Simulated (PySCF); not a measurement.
# Run report: C2H6O2Zn, energy and gradient calculation

The run: energy and gradient calculation of C2H6O2Zn. Method and program: HF/3-21G, RHF (PySCF 2.14.0).

The geometry comes from this level: PBE0-D4/def2-TZVP.

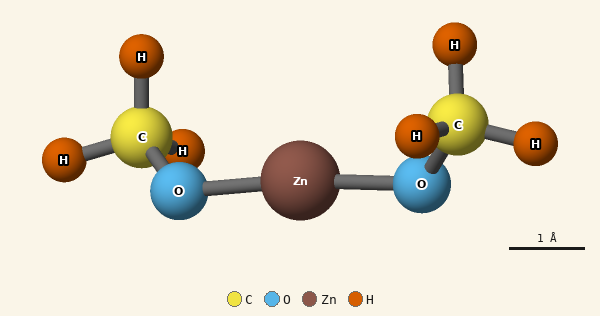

Figure 1. The structure as given in the input (ball-and-stick view, seen at a tilt). Sticks mark near contacts. Bond lengths as drawn: C–H 1.10 Å, C–O 1.40 Å and O–Zn 1.76 Å.

Input file (job.py):
```python
import pyscf.grad
from pyscf import gto

mol = gto.M(
    atom='start.xyz',
    verbose=3,
    basis='3-21g',
    max_memory=1860,
)

calc0 = mol.RHF()
calc0.conv_tol = 1e-10
calc0.kernel()
if not calc0.converged:
    calc0 = calc0.newton().run(calc0.mo_coeff, calc0.mo_occ)

energy = calc0.e_tot
print('Final energy', energy)
grad = calc0.Gradients().kernel()
calc0.analyze()
```

File start.xyz:
```
11

C     -0.715400    -0.890900     2.492000
O      0.039400     0.119800     1.882200
Zn     0.526900     0.159100     0.188000
O      1.187400     0.251000    -1.444300
C      0.559400     0.843800    -2.547600
H     -0.858600    -0.627700     3.545700
H     -1.712000    -1.007800     2.045100
H     -0.218500    -1.870000     2.463000
H     -0.399800     0.370600    -2.797800
H      1.214700     0.734400    -3.418700
H      0.376500     1.917700    -2.407400
```

Run on 1 thread of Intel Xeon @ 2.50GHz (Skylake/Cascade Lake), 189 GiB of memory available, shared host.

Command:
```bash
OMP_NUM_THREADS=1 python job.py
```

The program's output:
```
converged SCF energy = -1996.71083122769
Final energy -1996.7108312276864
--------------- RHF gradients ---------------
         x                y                z
0 C     0.0106426991     0.0093046055    -0.0188504668
1 O    -0.0126432329    -0.0070786523     0.0314627647
2 Zn    -0.0075774531    -0.0023008071    -0.0027677166
3 O     0.0067925008     0.0053216261    -0.0334911194
4 C     0.0003773890    -0.0059562999     0.0228362979
5 H     0.0010576588     0.0054332964     0.0071921734
6 H    -0.0046864894     0.0001954929    -0.0028082231
7 H     0.0034111016    -0.0044725045    -0.0006787155
8 H    -0.0045448847    -0.0029820728    -0.0004880799
9 H     0.0075947344    -0.0028412718    -0.0041470879
10 H    -0.0004240238     0.0053765877     0.0017401733
----------------------------------------------
**** MO energy ****
MO #1   energy= -351.073966412631  occ= 2
MO #2   energy= -44.1789064506607  occ= 2
MO #3   energy= -38.6834511356202  occ= 2
MO #4   energy= -38.6834322558968  occ= 2
MO #5   energy= -38.6807101678587  occ= 2
MO #6   energy= -20.3998186452829  occ= 2
MO #7   energy= -20.3994630020822  occ= 2
MO #8   energy= -11.2042572892198  occ= 2
MO #9   energy= -11.2042144768919  occ= 2
MO #10  energy= -5.61471694483721  occ= 2
MO #11  energy= -3.80479996604859  occ= 2
MO #12  energy= -3.80475251062813  occ= 2
MO #13  energy= -3.80324048287525  occ= 2
MO #14  energy= -1.28638138200834  occ= 2
MO #15  energy= -1.27704487437304  occ= 2
MO #16  energy= -0.900641105719748 occ= 2
MO #17  energy= -0.890302791877031 occ= 2
MO #18  energy= -0.727697111171768 occ= 2
MO #19  energy= -0.727634318251012 occ= 2
MO #20  energy= -0.719073246862378 occ= 2
MO #21  energy= -0.719017343952631 occ= 2
MO #22  energy= -0.708968000608689 occ= 2
MO #23  energy= -0.601819153654075 occ= 2
MO #24  energy= -0.59764003290286  occ= 2
MO #25  energy= -0.596693826766532 occ= 2
MO #26  energy= -0.5918442495259   occ= 2
MO #27  energy= -0.547742510906594 occ= 2
MO #28  energy= -0.544031548780876 occ= 2
MO #29  energy= -0.410294588689575 occ= 2
MO #30  energy= -0.405879461526236 occ= 2
MO #31  energy= -0.395934963463624 occ= 2
MO #32  energy= -0.393168108731734 occ= 2
MO #33  energy= 0.0713137541954962 occ= 0
MO #34  energy= 0.0863816941360458 occ= 0
MO #35  energy= 0.0962792812322126 occ= 0
MO #36  energy= 0.173708340954456  occ= 0
MO #37  energy= 0.269134839639622  occ= 0
MO #38  energy= 0.270570151458498  occ= 0
MO #39  energy= 0.286682413881366  occ= 0
MO #40  energy= 0.352543615800298  occ= 0
MO #41  energy= 0.359566275445313  occ= 0
MO #42  energy= 0.361760376439921  occ= 0
MO #43  energy= 0.362644348867271  occ= 0
MO #44  energy= 0.372672951384718  occ= 0
MO #45  energy= 0.378552236019702  occ= 0
MO #46  energy= 0.427503333812465  occ= 0
MO #47  energy= 0.463670023306183  occ= 0
MO #48  energy= 0.595902056473022  occ= 0
MO #49  energy= 0.980794693715955  occ= 0
MO #50  energy= 0.990860581390283  occ= 0
MO #51  energy= 0.998804756197225  occ= 0
MO #52  energy= 1.00525861823927   occ= 0
MO #53  energy= 1.02418835169636   occ= 0
MO #54  energy= 1.04355124525515   occ= 0
MO #55  energy= 1.31686908629043   occ= 0
MO #56  energy= 1.31776814721479   occ= 0
MO #57  energy= 1.32592735360865   occ= 0
MO #58  energy= 1.32621690922147   occ= 0
MO #59  energy= 1.33281378095055   occ= 0
MO #60  energy= 1.36508637549983   occ= 0
MO #61  energy= 1.88307682223141   occ= 0
MO #62  energy= 1.9062231343971    occ= 0
MO #63  energy= 1.94246410013771   occ= 0
MO #64  energy= 1.94805215132079   occ= 0
MO #65  energy= 2.02126289756188   occ= 0
MO #66  energy= 2.0363032257095    occ= 0
MO #67  energy= 2.22724931193305   occ= 0
MO #68  energy= 2.36748491387695   occ= 0
MO #69  energy= 3.2563453936276    occ= 0
MO #70  energy= 3.44313046273724   occ= 0
MO #71  energy= 4.16758612733179   occ= 0
MO #72  energy= 4.16877611922754   occ= 0
MO #73  energy= 4.22764666872728   occ= 0
MO #74  energy= 4.2362341473431    occ= 0
MO #75  energy= 4.61177043797606   occ= 0
 ** Mulliken atomic charges  **
charge of    0C =     -0.01571
charge of    1O =     -0.86029
charge of    2Zn =      1.35304
charge of    3O =     -0.86030
charge of    4C =     -0.01571
charge of    5H =      0.08547
charge of    6H =      0.05587
charge of    7H =      0.05816
charge of    8H =      0.05584
charge of    9H =      0.08545
charge of   10H =      0.05820
Dipole moment(X, Y, Z, Debye): -1.82505, -0.55243, -0.65169
```

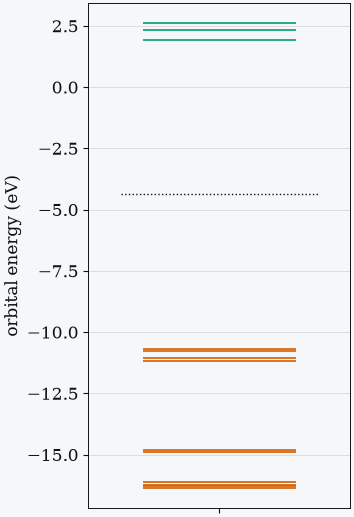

Figure 2. Orbital energies near the frontier; the dotted line parts filled from empty levels, and levels within 0.02 eV of each other stand side by side. Highest filled −10.70 eV, lowest empty 1.94 eV, 12.64 eV apart.

Results in brief:

| quantity | value |
| --- | --- |
| outcome | converged |
| total energy | −1996.710831 hartree |
| basis functions | 75 |
| largest force | 1.781 eV/Å |
| HOMO | −10.70 eV |
| LUMO | 1.94 eV |
| dipole moment | 2.02 D |
| wall time | 7.8 s |
| peak memory | 0.15 GiB |
